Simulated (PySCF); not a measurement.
# SiF3 (trifluorosilyl): levels of theory compared

Aim: a comparison of 5 runs (UHF/3-21G, U-r2SCAN/aug-cc-pVDZ, U-wB97X/aug-cc-pVDZ, UBLYP/aug-cc-pVDZ, UM06-2X/aug-cc-pVDZ) of SiF3 (trifluorosilyl). The job is set up through a Python script.

Program for the calculation: PySCF 2.14.0.

1 further run of the same task is left out (set aside as unsound or not needed).

## Step 1: The molecule

SiF3 has 4 atoms, charge 0, and is taken as a doublet. SMILES: `F[Si](F)F`. One bond was lengthened or shortened from a relaxed shape.

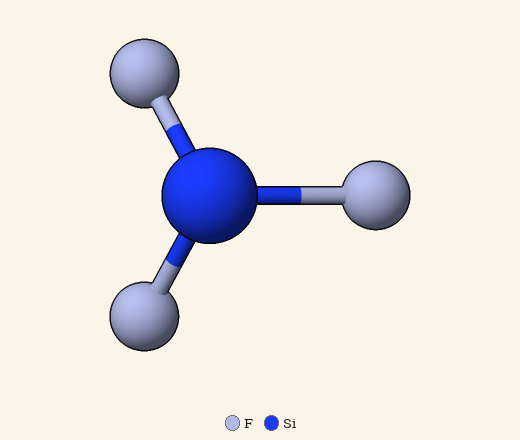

Viewed from a chosen angle; fluorine light blue, silicon blue.

## Step 2: The energy at UHF/3-21G (run 1)

run.py

```python
from pyscf import gto

mol = gto.M(
    atom=[
    ('F', (0.944990, -0.615055, 1.289313)),
    ('Si', (-0.282750, 0.213060, 0.234280)),
    ('F', (-0.994260, -0.892250, -0.644340)),
    ('F', (0.492160, 1.186230, -0.741640)),
],
    spin=1,
    verbose=4,
    basis='3-21g',
    max_memory=1860,
)

mf = mol.UHF()
mf.conv_tol = 1e-10
mf.kernel()
if not mf.converged:
    mf = mf.newton().run(mf.mo_coeff, mf.mo_occ)

e_tot = mf.e_tot
print('E = %.10f Eh' % e_tot)
```

Started as:

```console
$ OMP_NUM_THREADS=1 python run.py
```

Output:

```text
PySCF version 2.14.0

[... 92 lines left out ...]
converged SCF energy = -584.21729837673  <S^2> = 0.75563209  2S+1 = 2.0056242
E = -584.2172983767 Eh
```

It took 0.83 s on 1 thread of Arm Neoverse V1, shared host; peak memory 0.12 GiB.

## Step 3: A single-point energy at U-r2SCAN/aug-cc-pVDZ (run 2)

geometry.xyz

```xyz
4

F      0.944990    -0.615055     1.289313
Si    -0.282750     0.213060     0.234280
F     -0.994260    -0.892250    -0.644340
F      0.492160     1.186230    -0.741640
```

input.py

```python
from pyscf import gto, dft

mol = gto.M(
    atom='geometry.xyz',
    charge=0,
    basis='aug-cc-pvdz',
    max_memory=1860,
    verbose=4,
    spin=1,
)

myscf = dft.UKS(mol)
myscf.xc = 'r2scan'
myscf.grids.level = 5
myscf.conv_tol = 1e-10
myscf.kernel()
if not myscf.converged:
    myscf = myscf.newton().run(myscf.mo_coeff, myscf.mo_occ)

energy = myscf.e_tot
print('Final energy', energy)
```

Started as:

```console
$ OMP_NUM_THREADS=1 python input.py
```

Output:

```text
PySCF version 2.14.0

[... 56 lines left out ...]
WARN: HOMO -0.214045845849964 >= LUMO -0.214045845849965
[... 50 lines left out ...]
converged SCF energy = -589.020719997074  <S^2> = 0.75223795  2S+1 = 2.0022367
Final energy -589.0207199970737
```

Run time: 61 s. Hardware: 1 thread of Arm Neoverse V1, shared host; peak memory 0.54 GiB.

Runs 3 to 4 aren't shown in full; the table further down has their settings and results.

## Step 4: A single-point energy at UM06-2X/aug-cc-pVDZ (run 5)

start.xyz

```xyz
4

F      0.944990    -0.615055     1.289313
Si    -0.282750     0.213060     0.234280
F     -0.994260    -0.892250    -0.644340
F      0.492160     1.186230    -0.741640
```

input.py

```python
from pyscf import gto, dft

mol = gto.M(
    atom='start.xyz',
    verbose=4,
    charge=0,
    max_memory=1860,
    spin=1,
    basis='aug-cc-pvdz',
)

ks = dft.UKS(mol, xc='m06-2x')
ks.conv_tol = 1e-10
ks.grids.level = 5
ks.kernel()
if not ks.converged:
    ks = ks.newton().run(ks.mo_coeff, ks.mo_occ)

e_final = ks.e_tot
print('E = %.10f Eh' % e_final)
```

Started as:

```console
$ OMP_NUM_THREADS=1 python input.py
```

Output:

```text
PySCF version 2.14.0

[... 54 lines left out ...]
WARN: HOMO -0.217567382335059 >= LUMO -0.217567382335057
[... 50 lines left out ...]
converged SCF energy = -589.049750748887  <S^2> = 0.75213385  2S+1 = 2.0021327
E = -589.0497507489 Eh
```

Run time: 63 s. Hardware: 1 thread of Arm Neoverse V1, shared host; peak memory 0.55 GiB.

## Step 5: Overview of the runs

```
run                 level  integration grid  energy (Eh)  dipole moment (D)  HOMO energy (eV)  LUMO energy (eV)  wall time
  1             UHF/3-21G                 –  -584.217298               2.73            -11.62             -0.32     0.83 s
  2  U-r2SCAN/aug-cc-pVDZ                 5  -589.020720               1.86             -7.49             -4.59       61 s
  3   U-wB97X/aug-cc-pVDZ                 5  -589.090283               1.96            -10.79             -2.99       37 s
  4     UBLYP/aug-cc-pVDZ                 5  -589.148222               1.82             -6.92             -5.27       25 s
  5   UM06-2X/aug-cc-pVDZ                 5  -589.049751               2.06             -9.54             -4.58       63 s
```

## Step 6: Results

| quantity | value |
| --- | --- |
| run 5: total energy | -589.04975 Eh |
| run 5: dipole moment | 2.06 D |
| run 5: HOMO energy (highest over α and β) | -9.54 eV |
| run 5: LUMO energy (lowest over α and β) | -4.58 eV |
| run 5: ⟨S²⟩ | 0.752 |

In words: The dipole moment (its size) runs from 1.82 D (UBLYP/aug-cc-pVDZ) to 2.73 D (UHF/3-21G). The two ends differ in method and basis. Totals of different functionals can't be ranked against each other. All runs together took 3.1 min, the longest 63 s.
